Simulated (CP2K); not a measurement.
# C3H8SSi (SMILES C[SiH2]C(C)=S): PM6

What is the vertical electron affinity of C3H8SSi at PM6? 

Program for the calculation: CP2K 2026.2.

4 further runs of the same task are left out: 1 that didn't finish, 3 set aside as unsound or not needed.

## 1. Starting point

C3H8SSi: 13 atoms, total charge 0, spin state singlet. SMILES: `C[SiH2]C(C)=S`. The shape comes from a force field and isn't a relaxed structure. This is one conformer, not always the lowest.

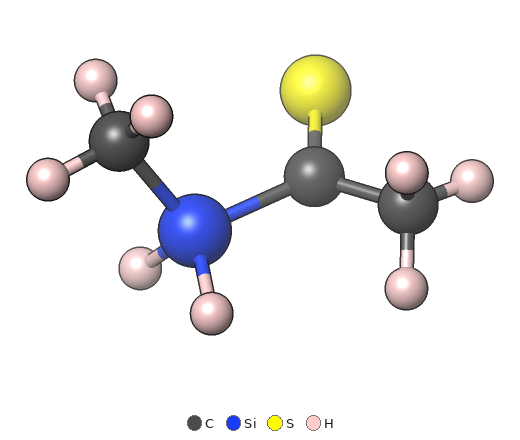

Viewed from a chosen angle; carbon dark grey, silicon blue, sulfur yellow, hydrogen pink.

## 2. A single-point energy at PM6

job.inp

```
&GLOBAL
 PROJECT job
 RUN_TYPE ENERGY
 PRINT_LEVEL MEDIUM
&END GLOBAL

&FORCE_EVAL
 METHOD QUICKSTEP
 &DFT
  &QS
   METHOD PM6
   EPS_DEFAULT 1.0E-10
   &SE
    &COULOMB
     CUTOFF [angstrom] 50
     RC_RANGE [angstrom] 0
    &END COULOMB
    &EXCHANGE
     CUTOFF [angstrom] 50
     RC_RANGE [angstrom] 0
    &END EXCHANGE
   &END SE
  &END QS
  &POISSON
   PERIODIC NONE
   POISSON_SOLVER ANALYTIC
  &END POISSON
  &SCF
   SCF_GUESS ATOMIC
   EPS_SCF 1.0E-06
   MAX_SCF 100
   ADDED_MOS 2
   &DIAGONALIZATION
    ALGORITHM STANDARD
   &END DIAGONALIZATION
   &MIXING
    METHOD DIRECT_P_MIXING
    ALPHA 0.4
   &END MIXING
  &END SCF
  &PRINT
   &MOMENTS
    PERIODIC F
    REFERENCE COM
    MAX_MOMENT 1
   &END MOMENTS
   &MO ON
    ENERGIES T
    OCCUPATION_NUMBERS T
    NDIGITS 6
    &EACH
     QS_SCF 0
    &END EACH
    ADD_LAST NUMERIC
   &END MO
   &HIRSHFELD OFF
   &END HIRSHFELD
  &END PRINT
 &END DFT
 &SUBSYS
  &CELL
   ABC 16.3 16.5 16.2
   PERIODIC NONE
  &END CELL
  &COORD
   C      6.794650     9.306500     9.427700
   Si     7.585250     9.196900     7.772900
   C      8.872650     7.861200     7.740600
   C      8.717150     6.596800     6.998200
   S     10.310250     8.109300     8.607600
   H      6.294050     8.416700     9.714300
   H      7.476850     9.651900    10.202700
   H      5.989750    10.119500     9.372700
   H      6.559750     8.892900     6.795700
   H      8.150450    10.521300     7.400400
   H      7.910250     5.978700     7.577300
   H      9.575950     6.007600     6.880700
   H      8.180050     6.834200     5.997300
  &END COORD
 &END SUBSYS
&END FORCE_EVAL
```

The run is started by

```console
$ OMP_NUM_THREADS=1 cp2k.psmp -i job.inp > job.out 2>&1
```

Standard output:

```text
CP2K| version string:                                       CP2K version 2026.2
[...]
 GLOBAL| Method name                                                        CP2K
[...]
 GLOBAL| Run type                                                         ENERGY
[...]
                             - Atoms:                                         13
[...]
                             - Spherical basis functions:                     38
[...]
 Number of electrons:                                                         30
[...]
     1 P_Mix/Diag. 0.40E+00    0.0     0.69580907       -19.0011228991 -1.90E+01
[...]
    27 DIIS/Diag.  0.38E-06    0.0     0.00000097       -26.5760153239  1.37E-12
  *** SCF run converged in    27 steps ***
  Core-core repulsion energy [eV]:                           1978.93466357593593
  Core Hamiltonian energy [eV]:                             -1124.38102470439708
  Two-electron integral energy [eV]:                        -3155.44758645649290
  Electronic energy [eV]:                                   -2702.10481793264353
  Total energy [eV]:                                         -723.17015435670771
  Atomic reference energy [eV]:                               723.63762677906686
  Heat of formation [kcal/mol]:                                10.78017101001977
[...]
 SE_DIPOLE| Moment [Debye]          2.88595791       0.48592795       0.81934895
 SE_DIPOLE| Derivative [a.u.]       0.00000000       0.00000000       0.00000000
 ENERGY| Total FORCE_EVAL ( QS ) energy [hartree]            -26.576015323912586
[...]
```

It took 1.5 s on 1 thread of Intel Xeon Platinum 8259CL at 2.50GHz (Skylake/Cascade Lake), shared host; peak memory 0.19 GiB.

## 3. The doublet anion, same level

mol.inp

```
&GLOBAL
  PROJECT mol
  RUN_TYPE ENERGY
  PRINT_LEVEL MEDIUM
&END GLOBAL

&FORCE_EVAL
  METHOD Quickstep
  &DFT
    CHARGE -1
    MULTIPLICITY 2
    LSD T
    &QS
      METHOD PM6
      EPS_DEFAULT 1.0E-10
      &SE
        &COULOMB
          CUTOFF [angstrom] 50
          RC_RANGE [angstrom] 0
        &END COULOMB
        &EXCHANGE
          CUTOFF [angstrom] 50
          RC_RANGE [angstrom] 0
        &END EXCHANGE
      &END SE
    &END QS
    &POISSON
      PERIODIC NONE
      POISSON_SOLVER ANALYTIC
    &END POISSON
    &SCF
      SCF_GUESS ATOMIC
      EPS_SCF 1.0E-06
      MAX_SCF 80
      &DIAGONALIZATION
        ALGORITHM STANDARD
      &END DIAGONALIZATION
      &MIXING
        METHOD DIRECT_P_MIXING
        ALPHA 0.4
      &END MIXING
    &END SCF
    &PRINT
      &MOMENTS
        PERIODIC F
        REFERENCE COM
        MAX_MOMENT 1
      &END MOMENTS
      &MO ON
        ENERGIES T
        OCCUPATION_NUMBERS T
        NDIGITS 6
        &EACH
          QS_SCF 0
        &END EACH
        ADD_LAST NUMERIC
      &END MO
      &HIRSHFELD OFF
      &END HIRSHFELD
    &END PRINT
  &END DFT
  &SUBSYS
    &CELL
      ABC 16.3 16.5 16.2
      PERIODIC NONE
    &END CELL
    &COORD
      C      6.794650     9.306500     9.427700
      Si     7.585250     9.196900     7.772900
      C      8.872650     7.861200     7.740600
      C      8.717150     6.596800     6.998200
      S     10.310250     8.109300     8.607600
      H      6.294050     8.416700     9.714300
      H      7.476850     9.651900    10.202700
      H      5.989750    10.119500     9.372700
      H      6.559750     8.892900     6.795700
      H      8.150450    10.521300     7.400400
      H      7.910250     5.978700     7.577300
      H      9.575950     6.007600     6.880700
      H      8.180050     6.834200     5.997300
    &END COORD
  &END SUBSYS
&END FORCE_EVAL
```

The run is started by

```console
$ OMP_NUM_THREADS=1 cp2k.psmp -i mol.inp > mol.out 2>&1
```

Standard output:

```text
CP2K| version string:                                       CP2K version 2026.2
[...]
 GLOBAL| Method name                                                        CP2K
[...]
 GLOBAL| Run type                                                         ENERGY
[...]
                             - Atoms:                                         13
[...]
                             - Spherical basis functions:                     38
[...]
 Number of electrons:                                                         16
[...]
     1 P_Mix/Diag. 0.40E+00    0.0     0.37688709       -19.0814499229 -1.91E+01
[...]
    22 DIIS/Diag.  0.23E-06    0.0     0.00000099       -26.6445278703 -7.92E-12
  *** SCF run converged in    22 steps ***
  Core-core repulsion energy [eV]:                           1978.93466357593593
  Core Hamiltonian energy [eV]:                             -1150.62185118704019
  Two-electron integral energy [eV]:                        -3106.69457588602336
  Electronic energy [eV]:                                   -2703.96913913005210
  Total energy [eV]:                                         -725.03447555411617
  Atomic reference energy [eV]:                               723.63762677906686
  Heat of formation [kcal/mol]:                               -32.21210054311116
[...]
 SE_DIPOLE| Moment [Debye]          6.22720234      -0.39138117       1.04213729
 SE_DIPOLE| Derivative [a.u.]       0.00000000       0.00000000       0.00000000
 ENERGY| Total FORCE_EVAL ( QS ) energy [hartree]            -26.644527870251139
[...]
```

Wall time 1.6 s (1 thread of Intel Xeon Platinum 8259CL at 2.50GHz (Skylake/Cascade Lake), shared host); peak memory 0.19 GiB.

## 4. Results

Level: PM6.

| quantity | value |
| --- | --- |
| singlet C3H8SSi: total energy | -26.57602 Eh |
| singlet C3H8SSi: dipole moment | 3.04 D |
| singlet C3H8SSi: HOMO energy | -8.52 eV |
| singlet C3H8SSi: LUMO energy | -1.28 eV |
| singlet C3H8SSi: HOMO–LUMO gap | 7.24 eV |
| singlet C3H8SSi: heat of formation | 10.8 kcal/mol |
| doublet anion: total energy | -26.64453 Eh |
| doublet anion: HOMO energy (highest over α and β) | -2.36 eV |
| doublet anion: heat of formation | -32.2 kcal/mol |
| vertical electron affinity (to the doublet anion) | 1.864 eV |

What this shows: At fixed nuclei the extra electron is bound by 1.86 eV (43 kcal/mol). A minimal valence basis can't be trusted even for the sign of an electron affinity.
